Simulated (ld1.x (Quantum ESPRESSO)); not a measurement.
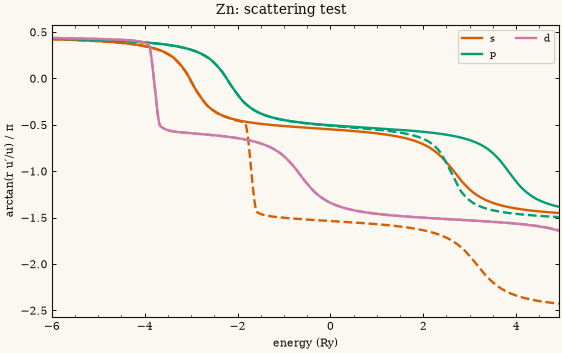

**Figure 1.** Unwrapped phase arctan(r u′/u) in units of π against energy, all-electron (solid) and pseudo (dashed); the pseudo phase is matched to the all-electron one at the reference energy. Here u = r R(r). A near-vertical step is a level narrower than the spacing of the points behind the curves.

- Ghost states: Going away from the reference energies, the phases part by more than π/2 in: s at about -1.7 Ry (above its reference energy, pseudo phase lower); p at about 2.7 Ry (above its reference energy, pseudo phase lower). Such a step is either a state that only one of the two atoms has or an ordinary level shifted in energy. The separate test gives: ghost states below the valence levels: s at -838.3 eV, p at -371.3 eV. The bound ghosts lie below the range of the plot.
- Range over which the phases agree within 0.05 rad: s: up to about -1.9 Ry; p: up to about 1.1 Ry; d: over the whole range drawn.

**Zn: pseudopotential generation (part 1 of 2)**

System: zinc (Zn, Z = 30), core [Ar], reference valence 3d9 4s0 4p0 (an ion of charge +3), valence charge 12.
Method: TM potential, PBE, scalar-relativistic, made with ld1.x (Quantum ESPRESSO) 7.5.

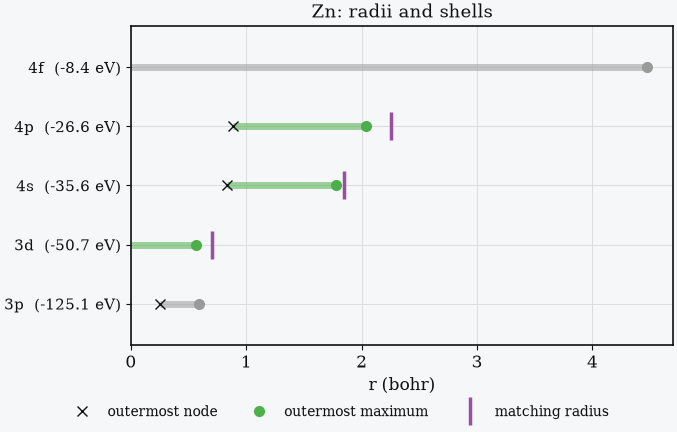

**Figure 2.** Outer shells of the all-electron reference atom: each bar runs from the outermost node (or the nucleus) to the outermost maximum of u(r); the tick is the radius chosen for the pseudo-wave. Shells without a tick have no pseudo-wave of their own. Levels, nodes and maxima are from ld1.x, scalar-relativistic.

- Radii against the shells: 3d: 0.70 bohr, outside the maximum; 4s: 1.85 bohr, outside the maximum; 4p: 2.25 bohr, outside the maximum.

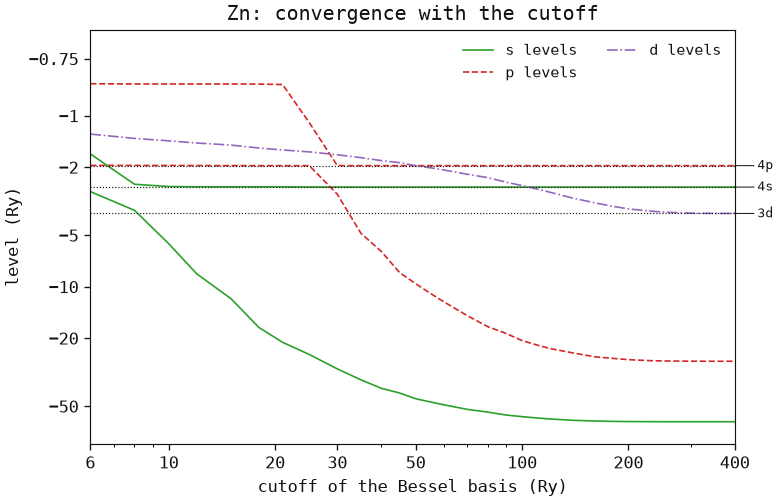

**Figure 3.** The pseudo-atom Hamiltonian at the reference potential is diagonalised in spherical Bessel functions (20 bohr box) up to the cutoff. Curves: the lowest levels of each channel that holds a bound state. Dotted lines: the all-electron valence levels.

- Ghost states: below the valence levels: s at -838.3 eV, p at -371.3 eV. A ghost is a state of the pseudo-atom that lies below a valence level of its channel, or is bound in a channel without one, and matches no all-electron valence level; bound levels above the valence ones can be real empty states. In Ry: s -61.61, p -27.29.
- All-electron valence levels: 4s: -2.61 Ry; 4p: -1.96 Ry; 3d: -3.7 Ry.
- Onset of the ghost: the lowest s curve lies clearly below the lowest valence level of its channel already at the lowest cutoff, 6 Ry, and ends at -61.61 Ry.

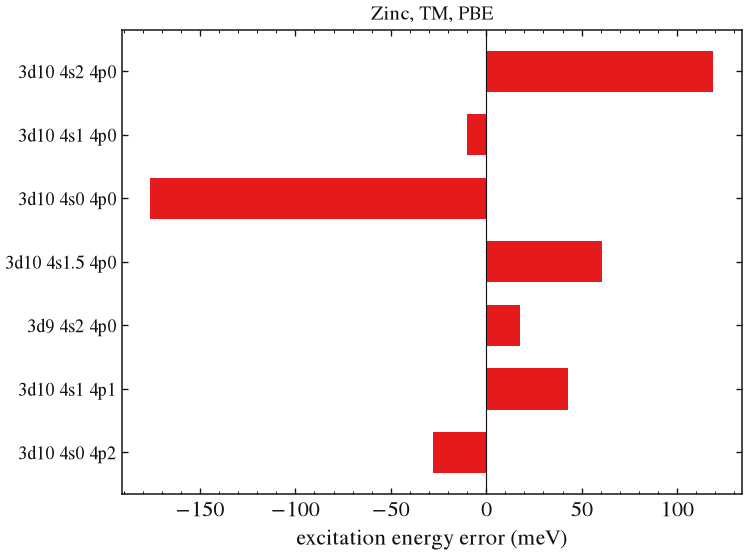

**Figure 4.** Errors, all-electron minus pseudo, of the energies of valence configurations relative to the unpolarised reference 3d9 4s0 4p0.

- Worst configuration: 3d10 4s0 4p0 (charge +2): the error is -176 meV on an all-electron energy of -40.53 eV relative to the reference, or 0.43 %.
- Errors in meV: 3d10 4s2 4p0: +119; 3d10 4s1 4p0: -10.0; 3d10 4s0 4p0: -176; 3d10 4s1.5 4p0: +61; 3d9 4s2 4p0: +18; 3d10 4s1 4p1: +43; 3d10 4s0 4p2: -28.
- Configurations within 10 meV and within 50 meV: 1 and 4 of 7. The potential isn't sound: its ghost test gives ghost states below the valence levels: s at -838.3 eV, p at -371.3 eV.

These pictures come from the run below.

Input file:
```
 &input
   title='Zn', zed=30., rel=1, dft='PBE', iswitch=3,
   config='[Ar] 3d9 4s0 4p0',
   nld=3, rlderiv=2.45, eminld=-6.0, emaxld=5.0, deld=0.02
 /
 &inputp
   pseudotype=2, tm=.true., lloc=2,
   nlcc=.true., rcore=0.46,
   file_pseudopw='Zn.UPF', file_wfcaegen='ae.wfc', file_wfcncgen='nc.wfc', file_beta='beta', file_chi='chi'
 /
3
4S  1  0   0.00   0.00  1.85  1.85  0.0
4P  2  1   0.00   0.00  2.25  2.25  0.0
3D  3  2   9.00   0.00  0.70  0.70  0.0
 &test
   configts(1)='3d9 4s0 4p0'
 /
```

Input of the test run:
```
 &input
   title='Zn', zed=30., rel=1, dft='PBE', iswitch=2,
   config='[Ar] 3d9 4s0 4p0'
 /
 &test
   file_pseudo='Zn.UPF', nconf=8,
   configts(1)='3d9 4s0 4p0',
   configts(2)='3d10 4s2 4p0',
   configts(3)='3d10 4s1 4p0',
   configts(4)='3d10 4s0 4p0',
   configts(5)='3d10 4s1.5 4p0',
   configts(6)='3d9 4s2 4p0',
   configts(7)='3d10 4s1 4p1',
   configts(8)='3d10 4s0 4p2'
 /
```

Command:
```bash
ld1.x < Zn.in > Zn.out
```

The program's output:
```
     Program LD1 v.7.5
     --------------------------- All-electron run ----------------------------

     Zn
     scalar relativistic calculation

     atomic number is 30.00
     dft =PBE   lsd =0 sic =0 latt =0  beta=0.20 tr2=1.0E-14
     Exchange-correlation= PBE
                           (   1   4   3   4   0   0   0)
     mesh =1201 r(mesh) =  99.36527 a.u. xmin = -7.00 dx = 0.01250
     1 Ry =  13.60569312 eV, c = 137.03599908

     n l     nl                  e(Ry)          e(Ha)          e(eV)
     1 0     1S 1( 2.00)      -703.2577      -351.6288     -9568.3079
     2 0     2S 1( 2.00)       -88.2655       -44.1327     -1200.9130
     2 1     2P 1( 6.00)       -76.9237       -38.4619     -1046.6005
     3 0     3S 1( 2.00)       -12.5741        -6.2870      -171.0791
     3 1     3P 1( 6.00)        -9.1921        -4.5960      -125.0644
     3 2     3D 1( 9.00)        -3.7277        -1.8639       -50.7182
     4 0     4S 1( 0.00)        -2.6136        -1.3068       -35.5600
     4 1     4P 1( 0.00)        -1.9583        -0.9791       -26.6437

     final scf error:  6.4E-15 reached in  25 iterations

     Etot =   -3586.979404 Ry,   -1793.489702 Ha,  -48803.341013 eV

     Ekin =    3644.288860 Ry,    1822.144430 Ha,   49583.075878 eV
     Encl =   -8561.211689 Ry,   -4280.605845 Ha, -116481.219004 eV
     Eh   =    1470.717341 Ry,     735.358671 Ha,   20010.128819 eV
     Exc  =    -140.773916 Ry,     -70.386958 Ha,   -1915.326706 eV

     normalization and overlap integrals

     s(1S/1S) =  1.000000  <r> =   0.0503  <r2> =    0.0034  r(max) =   0.0329
     s(2S/2S) =  1.000000  <r> =   0.2262  <r2> =    0.0604  r(max) =   0.1894
     s(2P/2P) =  1.000000  <r> =   0.1983  <r2> =    0.0482  r(max) =   0.1513
     s(3S/3S) =  1.000000  <r> =   0.6776  <r2> =    0.5298  r(max) =   0.5908
     s(3P/3P) =  1.000000  <r> =   0.7064  <r2> =    0.5876  r(max) =   0.5908
     s(3D/3D) =  1.000000  <r> =   0.8202  <r2> =    0.8595  r(max) =   0.5620
     s(4S/4S) =  1.000000  <r> =   2.0092  <r2> =    4.5609  r(max) =   1.7750
     s(4P/4P) =  1.000000  <r> =   2.3297  <r2> =    6.1537  r(max) =   2.0366

     ------------------------ End of All-electron run ------------------------

     --------------------- Generating NC pseudopotential ---------------------

      Generating local pot.: lloc=2, matching radius rcloc =   0.7000

      Computing core charge for nlcc:

       r > 0.46 : true rho core
       r < 0.46 : rho core = a sin(br)/r    a=  26.98  b=   3.61

      Integrated core pseudo-charge :   9.15

      Wfc   4S  rcut= 1.866  Using Troullier-Martins method

      Wfc   4P  rcut= 2.223  Using Troullier-Martins method

     ------------------- End of pseudopotential generation -------------------

     --------------------------- All-electron run ----------------------------

     Zn
     scalar relativistic calculation

     atomic number is 30.00
     dft =PBE   lsd =0 sic =0 latt =0  beta=0.20 tr2=1.0E-14
     Exchange-correlation= PBE
                           (   1   4   3   4   0   0   0)
     mesh =1201 r(mesh) =  99.36527 a.u. xmin = -7.00 dx = 0.01250
     1 Ry =  13.60569312 eV, c = 137.03599908

     n l     nl                  e(Ry)          e(Ha)          e(eV)
     1 0     1S 1( 2.00)      -703.2577      -351.6288     -9568.3079
     2 0     2S 1( 2.00)       -88.2655       -44.1327     -1200.9130
     2 1     2P 1( 6.00)       -76.9237       -38.4619     -1046.6005
     3 0     3S 1( 2.00)       -12.5741        -6.2870      -171.0791
     3 1     3P 1( 6.00)        -9.1921        -4.5960      -125.0644
     3 2     3D 1( 9.00)        -3.7277        -1.8639       -50.7182
     4 0     4S 1( 0.00)        -2.6136        -1.3068       -35.5600
     4 1     4P 1( 0.00)        -1.9583        -0.9791       -26.6437

     final scf error:  6.4E-15 reached in  25 iterations

     Etot =   -3586.979404 Ry,   -1793.489702 Ha,  -48803.341013 eV

     Ekin =    3644.288860 Ry,    1822.144430 Ha,   49583.075878 eV
     Encl =   -8561.211689 Ry,   -4280.605845 Ha, -116481.219004 eV
     Eh   =    1470.717341 Ry,     735.358671 Ha,   20010.128819 eV
     Exc  =    -140.773916 Ry,     -70.386958 Ha,   -1915.326706 eV

     normalization and overlap integrals

     s(1S/1S) =  1.000000  <r> =   0.0503  <r2> =    0.0034  r(max) =   0.0329
     s(2S/2S) =  1.000000  <r> =   0.2262  <r2> =    0.0604  r(max) =   0.1894
     s(2P/2P) =  1.000000  <r> =   0.1983  <r2> =    0.0482  r(max) =   0.1513
     s(3S/3S) =  1.000000  <r> =   0.6776  <r2> =    0.5298  r(max) =   0.5908
     s(3P/3P) =  1.000000  <r> =   0.7064  <r2> =    0.5876  r(max) =   0.5908
     s(3D/3D) =  1.000000  <r> =   0.8202  <r2> =    0.8595  r(max) =   0.5620
     s(4S/4S) =  1.000000  <r> =   2.0092  <r2> =    4.5609  r(max) =   1.7750
     s(4P/4P) =  1.000000  <r> =   2.3297  <r2> =    6.1537  r(max) =   2.0366

     ------------------------ End of All-electron run ------------------------

     Computing logarithmic derivative in   2.44140
     Computing logarithmic derivative in   2.44140
     Computing the partial wave expansion
     R is outside the sphere for l=    0 j= 0.00
     R is outside the sphere for l=    1 j= 0.00
       no projector for channel:   2

     ---------------------- Testing the pseudopotential ----------------------

     Zn
     scalar relativistic calculation

     atomic number is 30.00   valence charge is 12.00
     dft =PBE   lsd =0 sic =0 latt =0  beta=0.20 tr2=1.0E-14
     mesh =1201 r(mesh) =  99.36527 xmin = -7.00 dx = 0.01250

     n l     nl             e AE (Ry)        e PS (Ry)    De AE-PS (Ry)
     3 2     3D   1( 9.00)       -3.72772       -3.72761       -0.00011
     1 0     4S   1( 0.00)       -2.61361       -2.61362        0.00001
     2 1     4P   1( 0.00)       -1.95828       -1.95828        0.00000

     eps = 8.1E-15  iter = 28

     Etot =   -3586.979404 Ry,   -1793.489702 Ha,  -48803.341013 eV
     Etotps =  -142.345953 Ry,     -71.172976 Ha,   -1936.715350 eV

     Ekin =     206.059246 Ry,     103.029623 Ha,    2803.578863 eV
     Encl =    -395.575443 Ry,    -197.787721 Ha,   -5382.078083 eV
     Ehrt =      91.217369 Ry,      45.608684 Ha,    1241.075526 eV
     Ecxc =     -44.047124 Ry,     -22.023562 Ha,    -599.291656 eV
     (Ecc =     -19.831782 Ry,      -9.915891 Ha,    -269.825135 eV)

     ---------------------- End of pseudopotential test ----------------------
```

Output of the test run (extracts):
```
     ---------------------- Testing the pseudopotential ----------------------

     Zn
     scalar relativistic calculation

     atomic number is 30.00   valence charge is 12.00
     dft =PBE   lsd =0 sic =0 latt =0  beta=0.20 tr2=1.0E-14
     mesh =1201 r(mesh) =  99.36527 xmin = -7.00 dx = 0.01250

     n l     nl             e AE (Ry)        e PS (Ry)    De AE-PS (Ry)
     3 2     3D   1( 9.00)       -3.72772       -3.72761       -0.00011
     1 0     4S   1( 0.00)       -2.61361       -2.61362        0.00001
     2 1     4P   1( 0.00)       -1.95828       -1.95828        0.00000

     eps = 3.0E-15  iter = 26

     Etot =   -3586.979404 Ry,   -1793.489702 Ha,  -48803.341013 eV
     Etotps =  -142.345953 Ry,     -71.172977 Ha,   -1936.715358 eV

     Ekin =     206.059246 Ry,     103.029623 Ha,    2803.578865 eV
     Encl =    -395.575444 Ry,    -197.787722 Ha,   -5382.078096 eV
     Ehrt =      91.217369 Ry,      45.608684 Ha,    1241.075530 eV
     Ecxc =     -44.047124 Ry,     -22.023562 Ha,    -599.291657 eV
     (Ecc =     -19.831782 Ry,      -9.915891 Ha,    -269.825135 eV)

     ---------------------- End of pseudopotential test ----------------------

     ---------------------- Testing the pseudopotential ----------------------

     Zn
     scalar relativistic calculation

     atomic number is 30.00   valence charge is 12.00
     dft =PBE   lsd =0 sic =0 latt =0  beta=0.20 tr2=1.0E-14
     mesh =1201 r(mesh) =  99.36527 xmin = -7.00 dx = 0.01250

     n l     nl             e AE (Ry)        e PS (Ry)    De AE-PS (Ry)
     3 2     3D   1(10.00)       -0.74529       -0.73843       -0.00685  !
     1 0     4S   1( 2.00)       -0.43941       -0.44687        0.00747  !
     2 1     4P   1( 0.00)       -0.08200       -0.08367        0.00167

     eps = 8.2E-15  iter = 19

     Etot =   -3592.040867 Ry,   -1796.020433 Ha,  -48872.205716 eV
     Etotps =  -147.416168 Ry,     -73.708084 Ha,   -2005.699144 eV
     dEtot_ae =      -5.061462 Ry
     dEtot_ps =      -5.070215 Ry,   Delta E=       0.008752 Ry

     Ekin =     209.811214 Ry,     104.905607 Ha,    2854.626985 eV
     Encl =    -433.661424 Ry,    -216.830712 Ha,   -5900.264247 eV
     Ehrt =     122.108665 Ry,      61.054332 Ha,    1661.373022 eV
     Ecxc =     -46.306448 Ry,     -23.153224 Ha,    -630.031317 eV
     (Ecc =     -19.831782 Ry,      -9.915891 Ha,    -269.825135 eV)
     Epseu=       0.631825 Ry,       0.315912 Ha,       8.596414 eV

     ---------------------- End of pseudopotential test ----------------------
```

(Continued in part 2.) Outcome of the run: generated, with a ghost state.

The run behind this took 1.5 s (wall time) on one thread (processor not recorded).
